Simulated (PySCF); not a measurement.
# NMR shielding calculation of C3H12SSi2

C3H12SSi2, computed with GIAO PBE0/aug-cc-pVDZ NMR shielding, non-relativistic, gas phase (PySCF 2.14.0).

The run did not end well. The geometry comes from this level: GFN2-xTB.

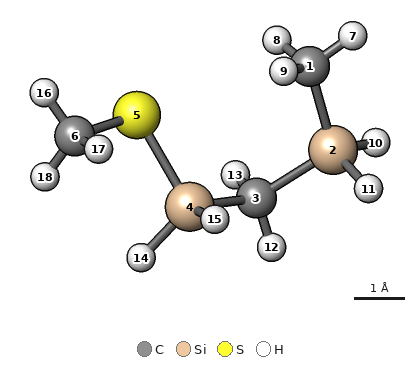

Figure 1. The structure as given in the input (ball-and-stick view, seen at a tilt; atoms are numbered from 1 in the order of the input).

**The input**
```
{"job": {"kind": "nmr", "xc": "PBE0", "basis": "aug-cc-pVDZ", "pop": false, "scf": {"max_cycle": 2}}, "charge": 0, "multiplicity": 1}
C     -1.830843     1.577626    -0.195756
Si    -2.351039    -0.219591    -0.482463
C     -0.965774    -1.414925     0.061021
Si     0.746193    -1.099575    -0.665831
S      1.611006     0.543923     0.417123
C      3.235730     0.614068    -0.393568
H     -2.656333     2.262673    -0.364596
H     -1.473595     1.728945     0.819011
H     -1.023101     1.862036    -0.863924
H     -3.560394    -0.536272     0.292298
H     -2.626755    -0.447424    -1.908673
H     -1.261670    -2.427749    -0.206949
H     -0.893061    -1.394431     1.148133
H      1.660536    -2.232597    -0.490169
H      0.726372    -0.721163    -2.080164
H      3.783131     1.429631     0.066635
H      3.107978     0.803558    -1.454824
H      3.762859    -0.322415    -0.238480
```

The first line tells a small driver script what to run in PySCF; the rest is the geometry in Å.

Machine: 1 CPU thread, shared host.

Launch command:
```bash
OMP_NUM_THREADS=1 python <driver script> task.json out
```

**Log**
```
final grid: 133688 points
cycle   1  E = -1098.1765778835  dE =  1.811e-01  |g| = 4.449e-01  |ddm| = 9.308e+00
cycle   2  E = -1098.1627456983  dE =  1.383e-02  |g| = 4.906e-01  |ddm| = 2.021e+00
SCF not converged, last energy = -1098.1627456983
```

**Outcome**

- outcome: not converged
- total energy: −1098.162746 hartree
- HOMO: −5.56 eV
- LUMO: −0.01 eV
- dipole moment: 1.40 D
- wall time: 24 s
- peak memory: 0.97 GiB

**Diagnosis**

Some settings of this run were drawn to be unusual or wrong. The run did not converge. At least one of its steps failed, so the values that rest on that step are not results.
